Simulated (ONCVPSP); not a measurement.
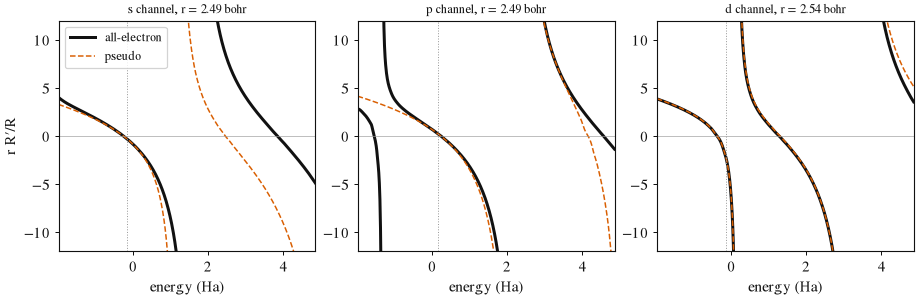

Logarithmic derivatives r R′/R at the test radius against energy, all-electron atom (solid) and pseudo-atom (dashed). Here R(r) is the radial function. The dotted line marks the reference energy of the channel.

ONCVPSP 4.0.1 input (lines: element, Z, core and valence counts, functional; n l f; lmax; l rc ep ncon nbas qcut; lloc lpopt rc5 dvloc0; l nproj debl; icmod fcfact rcfact), PW91, scalar-relativistic:

```
  Mo 42.00    8    2  -109134      upf
    1    0    2.00
    2    0    2.00
    2    1    6.00
    3    0    2.00
    3    1    6.00
    3    2   10.00
    4    0    2.00
    4    1    6.00
    4    2    5.00
    5    0    1.00
    2
    0    2.45    0.00    4    7    3.20
    1    2.45    0.16    4    8    3.30
    2    2.50    0.00    3    8    6.10
    4    5    2.30    9.50
    0    1    2.60
    1    2    3.10
    2    2    2.90
    4    0.75    0.00
```

Where are the poles, the energies at which the radial function vanishes at the test radius?

s: all-electron at 1.7 Ha, pseudo at 1.2 Ha; p: all-electron at -1.3 and 2.3 Ha, pseudo at 2.2 Ha; d: all-electron at 0.2 and 3.3 Ha, pseudo at 0.2 and 3.4 Ha.

Where do the curves cross zero?

s: all-electron -0.2 and 3.9 Ha, pseudo -0.2 and 2.5 Ha; p: all-electron -1.5, 0.2 and 4.6 Ha, pseudo 0.2 and 4.2 Ha; d: all-electron -0.4 and 1.3 Ha, pseudo -0.4 and 1.3 Ha.

Cost: the ONCVPSP run behind this took 8.9 s on one thread (processor not recorded).
